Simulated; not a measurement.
C₂H₆N₂: several calculations on one system

### Relaxation

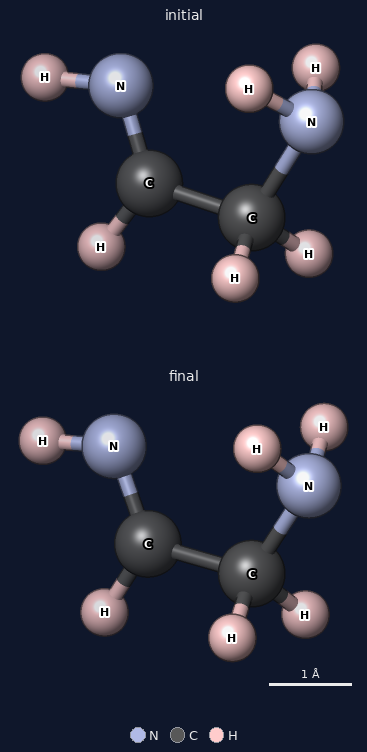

The structure of C2H6N2 before (top) and after (bottom) a relaxation, at one scale.

The picture is a ball-and-stick view, seen at a tilt.

The run was meant to prepare an end point of a later path (torsion) calculation, from a guessed geometry; whether the relaxed structure still is that end point isn't judged here.

Theory: RKS PBE0-D4/def2-SVP.

Input file:
```yaml
crystal:
  periodic: [false, false, false]
  atoms:
    - { symbol: "N", position_ang: [-0.9425, 0.9399, -0.7074] }
    - { symbol: C, position_ang: [-0.9127, -0.0727, 0.0274] }
    - { symbol: C, position_ang: [0.3849, -0.6571, 0.4507] }
    - { symbol: "N", position_ang: [1.6009, 0.1405, -0.0806] }
    - { symbol: H, position_ang: [-1.9758, 1.2031, -0.9109] }
    - { symbol: H, position_ang: [-1.8213, -0.567, 0.3765] }
    - { symbol: H, position_ang: [0.4782, -0.6653, 1.5617] }
    - { symbol: H, position_ang: [0.5113, -1.6748, 0.1034] }
    - { symbol: H, position_ang: [1.3714, 1.1178, 0.2489] }
    - { symbol: H, position_ang: [1.3888, 0.1845, -1.0666] }
basis:
  gaussian: { orbitals: def2-SVP }
hamiltonian:
  xc: pbe0
  dispersion: d4
relax:
  f_tol: 0.015
  max_steps: 40
output:
  orbitals: {}
```

Launched with:
```bash
dft run input.yaml --threads 1 --pin off --max-ram 2048MiB --backend cpu --events-out ev --progress --plain --runs-dir out
```

Summarise the run.

Over 7 geometry steps the energy falls by 32.3 kJ/mol. Largest force component: 2.6 eV/Å at the start, 0.004 eV/Å at the end. H10 moves most after the best rigid fit: 0.12 Å. Largest moves by element: H 0.12 Å, N 0.09 Å, C 0.07 Å. Among the contacts that change: C3–N4 1.548 → 1.439 Å, N1–H5 1.086 → 1.024 Å, N4–H9 1.057 → 1.020 Å, C3–H8 1.083 → 1.107 Å. Among the angles between lasting bonds that change: C3–N4–H9 101.5° → 108.4°, C2–C3–H8 112.4° → 107.8°, N4–C3–H7 106.3° → 110.1°. The run took 26 s on 1 thread of Intel(R) Xeon(R) Processor @ 2.70GHz (shared host), peak memory 0.17 GiB.

### Relaxation

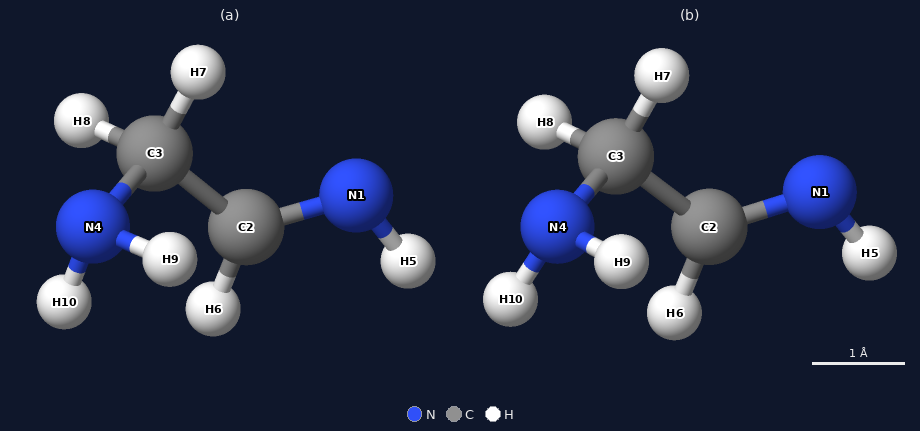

The structure of C₂H₆N₂ before (left) and after (right) a relaxation, at one scale.

Style: ball-and-stick. Shown from a free direction.

The run was meant to prepare an end point of a later path (torsion) calculation, from a guessed geometry; whether the relaxed structure still is that end point isn't judged here.

The calculation used an electronic-structure code, RKS PBE0-D4/def2-SVP. (no spin polarisation; force threshold 0.015 eV/Å; at most 40 steps)

> Describe what moved and what it gained.

H10 moves most after the best rigid fit: 0.16 Å. Largest moves by element: H 0.16 Å, N 0.09 Å, C 0.05 Å. Near-neighbour distances that change, for instance: C3–N4 1.548 → 1.450 Å, N1–H5 1.086 → 1.025 Å, N4–H9 1.057 → 1.018 Å, C3–H8 1.083 → 1.105 Å. Bond angles that change, for instance: C3–N4–H10 101.1° → 111.2°, C3–N4–H9 101.5° → 110.3°, H9–N4–H10 102.6° → 106.7°. After 9 geometry steps the energy has fallen by 0.318 eV. Largest force component: 2.6 eV/Å at the start, 0.012 eV/Å at the end.

### Path

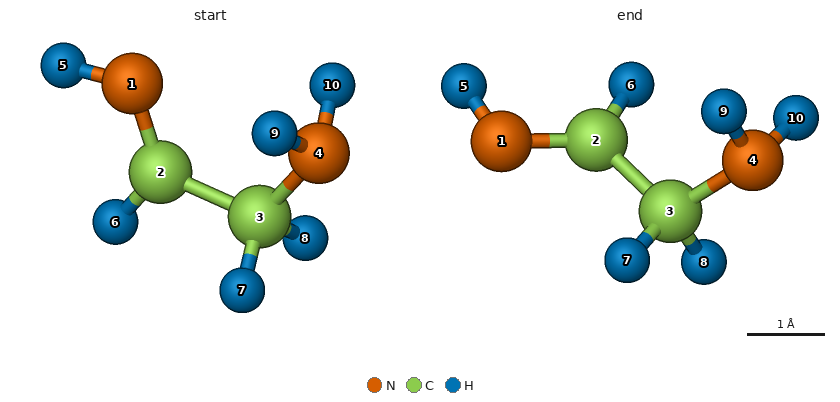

The two relaxed end points of a path for C2H6N2. A ball-and-stick model, seen at a tilt.

Computed with RKS PBE0-D4/def2-SVP.

Input file:
```yaml
crystal:
  periodic: [false, false, false]
  atoms:
    - { symbol: "N", position_ang: [-1.029261, 0.966589, -0.711889] }
    - { symbol: C, position_ang: [-0.93112, -0.06428, 0.019172] }
    - { symbol: C, position_ang: [0.41413, -0.599549, 0.429304] }
    - { symbol: "N", position_ang: [1.560591, 0.12429, -0.053163] }
    - { symbol: H, position_ang: [-2.011493, 1.189949, -0.893352] }
    - { symbol: H, position_ang: [-1.805934, -0.631977, 0.399496] }
    - { symbol: H, position_ang: [0.435564, -0.651451, 1.534503] }
    - { symbol: H, position_ang: [0.470077, -1.656975, 0.107672] }
    - { symbol: H, position_ang: [1.475549, 1.09681, 0.24145] }
    - { symbol: H, position_ang: [1.505098, 0.175494, -1.070093] }
basis:
  gaussian: { orbitals: def2-SVP }
hamiltonian:
  xc: pbe0
  dispersion: d4
neb:
  order_check: false
  images: 7
  f_tol: 0.05
  max_iterations: 60
  initial_path: idpp
  final_atoms:
    - { symbol: "N", position_ang: [-1.74482829, 0.71758016, 0.37732185] }
    - { symbol: C, position_ang: [-0.84658648, 0.04600875, -0.21390455] }
    - { symbol: C, position_ang: [0.36195877, -0.482156, 0.50581088] }
    - { symbol: "N", position_ang: [1.62582332, -0.03473111, -0.0475335] }
    - { symbol: H, position_ang: [-2.47103925, 1.0076314, -0.28504652] }
    - { symbol: H, position_ang: [-0.86621627, -0.17025359, -1.30507855] }
    - { symbol: H, position_ang: [0.28282937, -0.18051069, 1.56211453] }
    - { symbol: H, position_ang: [0.33917334, -1.58645905, 0.48560736] }
    - { symbol: H, position_ang: [1.66289771, 0.98273893, -0.06730453] }
    - { symbol: H, position_ang: [1.73918878, -0.3509488, -1.00888698] }
```

Launched with:
```bash
dft run input.yaml --threads 1 --pin off --max-ram 2048MiB --backend cpu --events-out ev --progress --plain --runs-dir out
```

> Predict the minimum-energy path and its barrier.

The energy climbs by 0.179 eV to image 5 and then falls by 0.050 eV, so the end point sits at +0.129 eV. The motion is a rotation about the C2–C3 bond by about 125°. No bond forms or breaks between the ends. Among the angles between lasting bonds that change up to the highest image: H7–C3–H8 104.2° → 107.0°, C2–C3–N4 116.2° → 113.9°. The band converged in 7 iterations. The largest component of the band force went from 1.6 to 0.039 eV/Å. The climbing image converged on the top of the path. Its vibrational analysis gives one imaginary mode (146i cm⁻¹), as a transition state must have.

Energies of the converged images:

```csv
image,path (Å),E (eV)
0,0.00,0.000
1,0.38,0.009
2,0.75,0.049
3,1.13,0.111
4,1.50,0.162
5,1.88,0.179
6,2.32,0.162
7,2.75,0.138
8,3.19,0.129
```

The geometry at the top of the path:

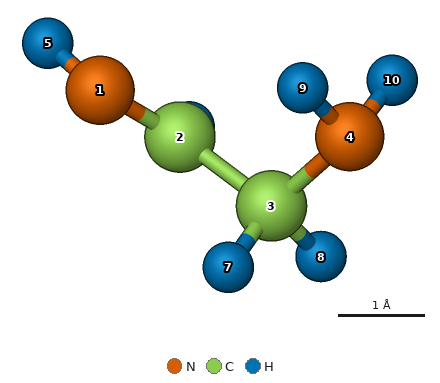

The run took 2.9 min on 1 thread of Intel(R) Xeon(R) Processor @ 2.70GHz (shared host), peak memory 0.17 GiB.
